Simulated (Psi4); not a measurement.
**Single-point calculation, with input and output: SiN₂H₅ (part 1 of 2)**

The run: single-point calculation of SiN₂H₅, multiplicity 2, SMILES N[SiH]N. Method and program: MP2/cc-pVQZ-DK, UHF, sfX2C (Psi4 1.11).

The geometry comes from this level: PBE0-D4/def2-TZVP.

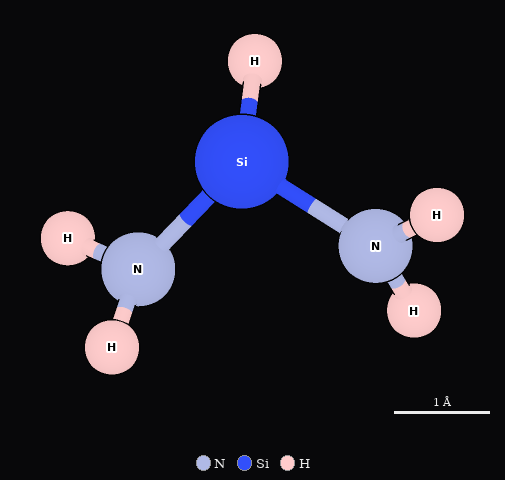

Fig. 1: The structure (ball-and-stick view, seen at a tilt).

Input file (job.dat):
```
memory 1600 mb

molecule m {
  0 2
  N     -1.027000     0.622100    -0.768300
  Si     0.527700     0.579900    -0.050700
  N      0.789500    -1.052600     0.425100
  H     -1.817900     0.144500    -0.364600
  H     -1.296600     1.349400    -1.406800
  H      0.716400     1.354100     1.225100
  H      0.730800    -1.794000    -0.255200
  H      1.468900    -1.260500     1.139500
  symmetry c1
}

set globals {
  basis cc-pVQZ-DK
  reference uhf
  puream true
  scf_type df
  num_frozen_docc 7
  maxiter 100
  relativistic x2c
}

energy_value, wavefunction = energy('mp2', return_wfn=True)
```

Run on 1 thread of Intel Xeon (Granite Rapids), 16 GiB of memory available, shared host.

Launched with:
```bash
psi4 -i job.dat -o job.out -n 1
```

What the program printed:
```
Psi4 1.11 release

Relativistic analytic gradients are not implemented yet, re-routing to finite differences.

   => Loading Basis Set <=

    Name: CC-PVQZ-DK
    Role: ORBITAL
    Keyword: BASIS

         ---------------------------------------------------------
                                   SCF
                              UHF Reference
                        1 Threads,   1525 MiB Core
         ---------------------------------------------------------

  ==> Geometry <==

    Molecular point group: c1
    Full point group: C1

    Geometry (in Angstrom), charge = 0, multiplicity = 2:

       Center              X                  Y                   Z               Mass
    ------------   -----------------  -----------------  -----------------  -----------------
         N           -1.211158251002     0.458432014943    -0.671881969493    14.003074004430
         SI           0.343541748998     0.416232014943     0.045718030507    27.976926534650
         N            0.605341748998    -1.216267985057     0.521518030507    14.003074004430
         H           -2.002058251002    -0.019167985057    -0.268181969493     1.007825032230
         H           -1.480758251002     1.185732014943    -1.310381969493     1.007825032230
         H            0.532241748998     1.190432014943     1.321518030507     1.007825032230
         H            0.546641748998    -1.957667985057    -0.158781969493     1.007825032230
         H            1.284741748998    -1.424167985057     1.235918030507     1.007825032230

  Running in c1 symmetry.

  Rotational constants: A =      0.74426  B =      0.24165  C =      0.19226 [cm^-1]
  Rotational constants: A =  22312.49190  B =   7244.37708  C =   5763.74222 [MHz]
  Nuclear repulsion =  111.028710907775093

  Charge       = 0
  Multiplicity = 2
  Electrons    = 33
  Nalpha       = 17
  Nbeta        = 16

  ==> Algorithm <==

  SCF Algorithm Type is DF.
  DIIS enabled.
  MOM disabled.
  Fractional occupation disabled.
  Guess Type is SAD.
  Energy threshold   = 1.00e-08
  Density threshold  = 1.00e-08
  Integral threshold = 1.00e-12

  ==> Primary Basis <==

  Basis Set: CC-PVQZ-DK
    Blend: CC-PVQZ-DK
    Number of shells: 97
    Number of basis functions: 319
    Number of Cartesian functions: 389
    Spherical Harmonics?: true
    Max angular momentum: 4

   => Loading Basis Set <=

    Name: (CC-PVQZ-DK AUX)
    Role: JKFIT
    Keyword: DF_BASIS_SCF

   => Loading Basis Set <=

    Name: (CC-PVQZ-DK AUX)
    Role: DECON
    Keyword: BASIS_RELATIVISTIC

  ==> Integral Setup <==

  DFHelper Memory: AOs need 0.288 GiB; user supplied 1.118 GiB.
  SCF_SUBTYPE=INCORE selected. In-core MEM_DF algorithm will be used.
  Using in-core AOs.

  ==> MemDFJK: Density-Fitted J/K Matrices <==

    J tasked:                   Yes
    K tasked:                   Yes
    wK tasked:                   No
    Memory [MiB]:              1144
    Algorithm:                 Core
    Schwarz Cutoff:           1E-12
    Mask sparsity (%):       5.8588
    Fitting Condition:        1E-10

   => Auxiliary Basis Set <=

  Basis Set: (CC-PVQZ-DK AUX)
    Blend: DEF2-UNIVERSAL-JKFIT
    Number of shells: 118
    Number of basis functions: 372
    Number of Cartesian functions: 441
    Spherical Harmonics?: true
    Max angular momentum: 4

 OEINTS: Using relativistic (X2C) overlap, kinetic, and potential integrals.
         ------------------------------------------------------------
         Spin-Free X2C Integrals at the One-Electron Level (SFX2C-1e)
         ------------------------------------------------------------

  ==> X2C Options <==

    Computational Basis: CC-PVQZ-DK
    X2C Basis: (CC-PVQZ-DK AUX)
    The X2C Hamiltonian will be computed in the X2C Basis

    Comparing only 319 out of 383 elements of H_Dirac

    The 1-norm of |H_X2C - H_Dirac| is: 105.665335192287

    WARNING: The X2C and Dirac Hamiltonians have substatially different eigenvalues!
             This is probably caused by the recontraction of the basis set.

  Minimum eigenvalue in the overlap matrix is 1.5041528036E-04.
  Reciprocal condition number of the overlap matrix is 1.9496153524E-05.
    Using symmetric orthogonalization.

  ==> Pre-Iterations <==

  SCF Guess: Superposition of Atomic Densities via on-the-fly atomic UHF (no occupation information).

   -------------------------
    Irrep   Nso     Nmo
   -------------------------
     A        319     319
   -------------------------
    Total     319     319
   -------------------------

  ==> Iterations <==

                           Total Energy        Delta E     RMS |[F,P]|

   @DF-UHF iter SAD:  -400.65103608273080   -4.00651e+02   0.00000e+00
   @DF-UHF iter   1:  -401.29863507819653   -6.47599e-01   2.02145e-03 ADIIS/DIIS
   @DF-UHF iter   2:  -401.43367653868506   -1.35041e-01   1.18780e-03 ADIIS/DIIS
   @DF-UHF iter   3:  -401.49209881772680   -5.84223e-02   1.42472e-04 ADIIS/DIIS
   @DF-UHF iter   4:  -401.49460602067012   -2.50720e-03   3.40966e-05 DIIS
   @DF-UHF iter   5:  -401.49477653218349   -1.70512e-04   1.19863e-05 DIIS
   @DF-UHF iter   6:  -401.49480431944227   -2.77873e-05   4.52554e-06 DIIS
   @DF-UHF iter   7:  -401.49480825577518   -3.93633e-06   2.30487e-06 DIIS
   @DF-UHF iter   8:  -401.49480919222486   -9.36450e-07   9.14685e-07 DIIS
   @DF-UHF iter   9:  -401.49480938872512   -1.96500e-07   2.82258e-07 DIIS
   @DF-UHF iter  10:  -401.49480940566696   -1.69418e-08   1.12950e-07 DIIS
   @DF-UHF iter  11:  -401.49480940833462   -2.66766e-09   4.61150e-08 DIIS
   @DF-UHF iter  12:  -401.49480940880801   -4.73392e-10   1.66987e-08 DIIS
   @DF-UHF iter  13:  -401.49480940887025   -6.22435e-11   5.84355e-09 DIIS
  Energy and wave function converged.

  ==> Post-Iterations <==

   @Spin Contamination Metric:   5.391747868E-03
   @S^2 Expected:                7.500000000E-01
   @S^2 Observed:                7.553917479E-01
   @S   Expected:                5.000000000E-01
   @S   Observed:                5.000000000E-01

    Orbital Energies [Eh]
    ---------------------

    Alpha Occupied:

       1A    -68.943349     2A    -15.541276     3A    -15.537594
       4A     -6.150736     5A     -4.235179     6A     -4.227082
       7A     -4.226554     8A     -1.148540     9A     -1.120499
      10A     -0.712519    11A     -0.662079    12A     -0.653910
      13A     -0.567557    14A     -0.516962    15A     -0.453414
      16A     -0.407865    17A     -0.297666

    Alpha Virtual:

      18A      0.112627    19A      0.115984    20A      0.146042
      21A      0.160477    22A      0.180326    23A      0.186229
      24A      0.201918    25A      0.227504    26A      0.264140
      27A      0.294498    28A      0.302836    29A      0.319301
      30A      0.347907    31A      0.383160    32A      0.394374
      33A      0.434370    34A      0.471389    35A      0.490653
      36A      0.506928    37A      0.521558    38A      0.533269
      39A      0.541316    40A      0.559275    41A      0.564869
      42A      0.572740    43A      0.626751    44A      0.663660
      45A      0.676493    46A      0.708265    47A      0.720795
      48A      0.730672    49A      0.759085    50A      0.790419
      51A      0.801827    52A      0.848689    53A      0.857050
      54A      0.867729    55A      0.874899    56A      0.892042
      57A      0.914128    58A      0.924728    59A      0.949224
      60A      0.986954    61A      0.993607    62A      1.022956
      63A      1.043711    64A      1.078607    65A      1.099463
      66A      1.137871    67A      1.152210    68A      1.162273
      69A      1.200903    70A      1.209318    71A      1.235133
      72A      1.259506    73A      1.274298    74A      1.286414
      75A      1.292245    76A      1.347866    77A      1.383541
      78A      1.391905    79A      1.393667    80A      1.441529
      81A      1.457111    82A      1.461915    83A      1.504695
      84A      1.535877    85A      1.573643    86A      1.589371
      87A      1.603239    88A      1.779984    89A      1.806709
      90A      1.883092    91A      1.979898    92A      2.011860
      93A      2.088260    94A      2.130153    95A      2.172060
      96A      2.195584    97A      2.200647    98A      2.216605
      99A      2.234181   100A      2.236069   101A      2.269017
     102A      2.287473   103A      2.328796   104A      2.343714
     105A      2.346871   106A      2.369317   107A      2.378481
     108A      2.405535   109A      2.417869   110A      2.438829
     111A      2.444409   112A      2.452887   113A      2.464135
     114A      2.483764   115A      2.506210   116A      2.514848
     117A      2.540882   118A      2.567781   119A      2.582599
     120A      2.606141   121A      2.611550   122A      2.631360
     123A      2.644522   124A      2.649136   125A      2.675731
     126A      2.703462   127A      2.728425   128A      2.746023
     129A      2.754758   130A      2.792666   131A      2.814634
     132A      2.837217   133A      2.862871   134A      2.889599
     135A      2.899282   136A      2.903127   137A      2.942877
     138A      2.956396   139A      3.015627   140A      3.023571
     141A      3.044415   142A      3.057723   143A      3.082264
     144A      3.128899   145A      3.160429   146A      3.186310
     147A      3.201761   148A      3.234038   149A      3.247156
     150A      3.279366   151A      3.314483   152A      3.327301
     153A      3.349331   154A      3.408306   155A      3.434672
     156A      3.473651   157A      3.496796   158A      3.555086
     159A      3.566117   160A      3.586243   161A      3.685561
     162A      3.708115   163A      3.761548   164A      3.852225
     165A      3.897104   166A      3.914454   167A      3.952525
     168A      3.994542   169A      4.031627   170A      4.045384
     171A      4.106940   172A      4.182503   173A      4.206330
     174A      4.296824   175A      4.302789   176A      4.400644
     177A      4.412073   178A      4.455622   179A      4.502578
     180A      4.561222   181A      4.668320   182A      4.858551
     183A      4.897988   184A      5.018294   185A      5.126289
     186A      6.038071   187A      6.131714   188A      6.162389
     189A      6.170617   190A      6.201501   191A      6.215195
     192A      6.241412   193A      6.243980   194A      6.264712
     195A      6.270170   196A      6.337608   197A      6.436960
     198A      6.452640   199A      6.526313   200A      6.560873
     201A      6.700310   202A      6.719389   203A      6.776469
     204A      6.819304   205A      6.870204   206A      6.906779
     207A      6.950978   208A      7.039214   209A      7.072679
     210A      7.126236   211A      7.154743   212A      7.240091
     213A      7.339186   214A      7.361095   215A      7.381214
     216A      7.440393   217A      7.483614   218A      7.516074
     219A      7.552263   220A      7.624161   221A      7.638408
     222A      7.654470   223A      7.695338   224A      7.724467
     225A      7.744375   226A      7.780125   227A      7.852274
     228A      7.899749   229A      7.923894   230A      7.966840
     231A      7.977237   232A      7.994145   233A      8.040261
     234A      8.102712   235A      8.146087   236A      8.189700
     237A      8.201038   238A      8.215028   239A      8.226474
     240A      8.252444   241A      8.273041   242A      8.291520
     243A      8.297963   244A      8.301675   245A      8.367082
     246A      8.387559   247A      8.399297   248A      8.421735
     249A      8.425376   250A      8.450207   251A      8.463283
     252A      8.467715   253A      8.496277   254A      8.512549
     255A      8.562436   256A      8.566601   257A      8.603300
     258A      8.647984   259A      8.651626   260A      8.672389
     261A      8.677200   262A      8.816094   263A      8.871281
     264A      8.926852   265A      8.952526   266A      8.983986
     267A      9.015172   268A      9.035858   269A      9.057323
     270A      9.078617   271A      9.104071   272A      9.134070
     273A      9.160599   274A      9.185917   275A      9.200017
```

Cost: the Psi4 run behind this (8 atoms in its input) took 8.7 s on one thread of Intel Xeon 6975P-C (Granite Rapids). The machine was shared with other jobs, which can slow a run.
